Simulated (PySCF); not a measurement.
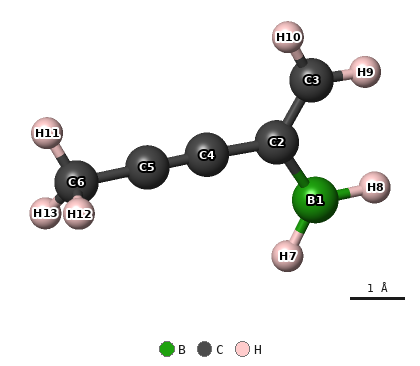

Fig. 1: The structure (ball-and-stick view, seen at a tilt; atoms are numbered from 1 in the order of the input). Bond lengths as drawn: B–C 1.55 Å, B–H 1.21 Å, C–C 1.22 to 1.45 Å and C–H 1.09 to 1.10 Å.

# What a change does: excited-state calculation on C$_{5}$H$_{7}$B

System: C$_{5}$H$_{7}$B.
Method of run A: TDDFT PBE0/def2-TZVP, vertical, gas phase, core orbitals frozen in the response (PySCF 2.14.0).

The geometry comes from this level: PBE0-D3(BJ)/def2-SVP. Text and figures count atoms from 1; the logs count them from 0 in places.

Input, run A:
```
{"job": {"kind": "uv", "xc": "PBE0", "basis": "def2-TZVP"}, "charge": 0, "multiplicity": 1}
B      2.093112    -0.901690     0.666876
C      1.216584     0.144357    -0.075002
C      1.843922     1.143556    -0.746364
C     -0.210377     0.050597    -0.045300
C     -1.419407    -0.065648     0.005590
C     -2.864234    -0.198797     0.067490
H      1.599913    -1.818600     1.277717
H      3.296034    -0.781797     0.621274
H      2.935719     1.197888    -0.755883
H      1.294379     1.916784    -1.293868
H     -3.351701     0.311836    -0.777793
H     -3.260650     0.240427     0.997034
H     -3.168000    -1.257304     0.044992
```

The first line tells a small driver script what to run in PySCF; the rest is the geometry in Å.

Launched with:
```bash
OMP_NUM_THREADS=1 python <driver script> task.json out
```

Hardware: 1 CPU thread, shared host.

Output (run A):
```
coarse grid: 10856 points
cycle   1  E = -219.2608111343  dE =  5.262e-01  |g| = 3.563e-01  |ddm| = 3.058e+00
cycle   2  E = -219.2621705459  dE = -1.359e-03  |g| = 3.393e-01  |ddm| = 1.060e+00
cycle   3  E = -219.2929938062  dE = -3.082e-02  |g| = 1.171e-01  |ddm| = 4.488e-01
cycle   4  E = -219.2962089797  dE = -3.215e-03  |g| = 4.035e-02  |ddm| = 1.002e-01
cycle   5  E = -219.2965701669  dE = -3.612e-04  |g| = 1.342e-02  |ddm| = 3.554e-02
cycle   6  E = -219.2966096054  dE = -3.944e-05  |g| = 5.726e-03  |ddm| = 1.382e-02
cycle   7  E = -219.2966180842  dE = -8.479e-06  |g| = 9.826e-04  |ddm| = 6.115e-03
final grid: 104856 points
cycle   8  E = -219.2841041861  dE = -4.304e-05  |g| = 6.367e-03  |ddm| = 1.680e-01
cycle   9  E = -219.2841017777  dE =  2.408e-06  |g| = 6.939e-03  |ddm| = 1.219e-02
cycle  10  E = -219.2841137014  dE = -1.192e-05  |g| = 1.820e-03  |ddm| = 6.426e-03
cycle  11  E = -219.2841145738  dE = -8.724e-07  |g| = 4.121e-04  |ddm| = 1.570e-03
cycle  12  E = -219.2841146075  dE = -3.368e-08  |g| = 1.799e-04  |ddm| = 4.023e-04
cycle  13  E = -219.2841146156  dE = -8.101e-09  |g| = 5.963e-05  |ddm| = 1.516e-04
cycle  14  E = -219.2841146165  dE = -8.632e-10  |g| = 8.742e-06  |ddm| = 5.035e-05
converged SCF energy = -219.2841146165

Static polarisability (au): isotropic 78.369, principal 45.961 73.045 116.100

Singlet excitations
state   eV       nm        f      main configurations
  1   3.8299    323.7   0.00013   H-1->L 0.98
  2   4.0635    305.1   0.08300   H->L 0.96
  3   5.3245    232.9   0.00053   H-2->L 0.98
  4   5.6251    220.4   0.00095   H-1->L+1 0.86, H-4->L 0.11
  5   5.8335    212.5   0.18857   H->L+1 0.81, H-1->L+3 0.08
  6   6.0181    206.0   0.00074   H-4->L 0.88, H-1->L+1 0.10
  7   6.4895    191.1   0.00036   H->L+3 0.55, H->L+2 0.38
  8   6.6125    187.5   0.18156   H-3->L 0.90
  9   7.1023    174.6   0.00006   H->L+2 0.59, H->L+3 0.38
 10   7.3769    168.1   0.02612   H-1->L+2 0.79, H-1->L+3 0.19

Triplet excitations (Tamm-Dancoff, eV): 2.6249 3.6381 4.7387 4.7761
```

For run B the input was changed thus:
```diff
-"basis": "def2-TZVP"
+"basis": "def2-SVP"
```

What does this change do to the results?

The total energy of run B is 146.9 kcal/mol higher, which measures the change of settings and not a stability. The LUMO goes from −2.19 to −2.12 eV. The strongest computed line goes from 5.83 to 6.70 eV (the strongest in each run, whichever transition that is). The number of SCF iterations is the same. The basis functions go from 228 to 119.

Output (run B):
```
coarse grid: 10856 points
cycle   1  E = -218.9854573082  dE =  4.889e-01  |g| = 3.032e-01  |ddm| = 3.863e+00
cycle   2  E = -218.9889203676  dE = -3.463e-03  |g| = 2.837e-01  |ddm| = 7.425e-01
cycle   3  E = -219.0109146046  dE = -2.199e-02  |g| = 1.094e-01  |ddm| = 4.225e-01
cycle   4  E = -219.0139341515  dE = -3.020e-03  |g| = 2.970e-02  |ddm| = 1.148e-01
cycle   5  E = -219.0141272260  dE = -1.931e-04  |g| = 1.244e-02  |ddm| = 3.377e-02
cycle   6  E = -219.0141634839  dE = -3.626e-05  |g| = 4.722e-03  |ddm| = 1.502e-02
cycle   7  E = -219.0141695699  dE = -6.086e-06  |g| = 6.227e-04  |ddm| = 5.192e-03
final grid: 104856 points
cycle   8  E = -219.0500307005  dE = -2.090e-05  |g| = 5.700e-03  |ddm| = 2.379e-02
cycle   9  E = -219.0500301116  dE =  5.889e-07  |g| = 5.992e-03  |ddm| = 1.236e-02
cycle  10  E = -219.0500397262  dE = -9.615e-06  |g| = 1.256e-03  |ddm| = 6.565e-03
cycle  11  E = -219.0500401644  dE = -4.382e-07  |g| = 2.695e-04  |ddm| = 1.359e-03
cycle  12  E = -219.0500401812  dE = -1.677e-08  |g| = 9.443e-05  |ddm| = 3.084e-04
cycle  13  E = -219.0500401831  dE = -1.951e-09  |g| = 4.671e-05  |ddm| = 1.260e-04
cycle  14  E = -219.0500401837  dE = -5.574e-10  |g| = 6.172e-06  |ddm| = 4.273e-05
converged SCF energy = -219.0500401837

Static polarisability (au): isotropic 70.567, principal 36.275 66.611 108.814

Singlet excitations
state   eV       nm        f      main configurations
  1   3.8538    321.7   0.00003   H-1->L 0.98
  2   4.1253    300.5   0.08320   H->L 0.96
  3   5.3305    232.6   0.00026   H-2->L 0.98
  4   5.6985    217.6   0.00095   H-1->L+1 0.82, H-4->L 0.15
  5   5.9555    208.2   0.17171   H->L+1 0.78, H-1->L+2 0.14
  6   6.0482    205.0   0.00079   H-4->L 0.84, H-1->L+1 0.14
  7   6.5836    188.3   0.00049   H->L+2 0.95
  8   6.7017    185.0   0.19529   H-3->L 0.88
  9   7.8445    158.1   0.00631   H-2->L+1 0.63, H-5->L 0.26
 10   7.9556    155.8   0.00115   H->L+3 0.90

Triplet excitations (Tamm-Dancoff, eV): 2.6242 3.6613 4.7403 4.8272
```

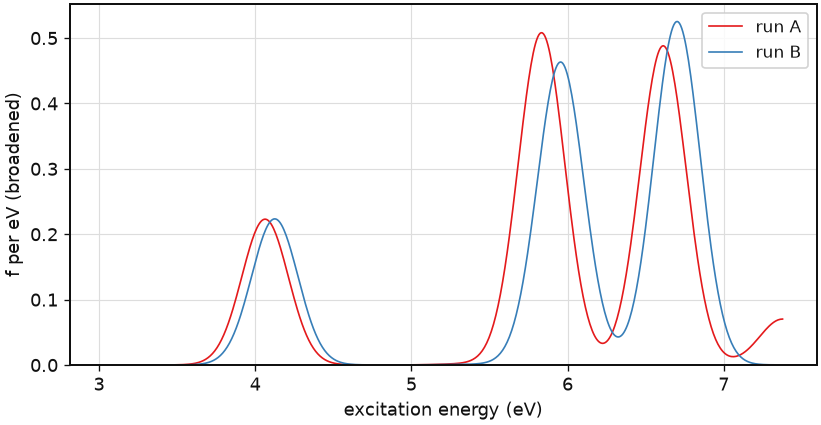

Fig. 2: Absorption of the two runs from their computed states, each broadened by a Gaussian of 0.35 eV full width; the range ends where the shorter list of states ends.

The two runs side by side:

```tsv
quantity	run A	run B
outcome	converged	converged
total energy (hartree)	−219.284115	−219.050040
HOMO (eV)	−6.93	−6.88
LUMO (eV)	−2.19	−2.12
dipole moment (D)	1.36	1.36
lowest excitation (eV)	3.83	3.85
SCF iterations	14	14
strongest computed line (eV)	5.83	6.70
basis functions	228	119
wall time (shared host)	30 s	11 s
```

Hardware for the timed runs behind this: one thread of Arm Neoverse V1. The machines were shared with other jobs.
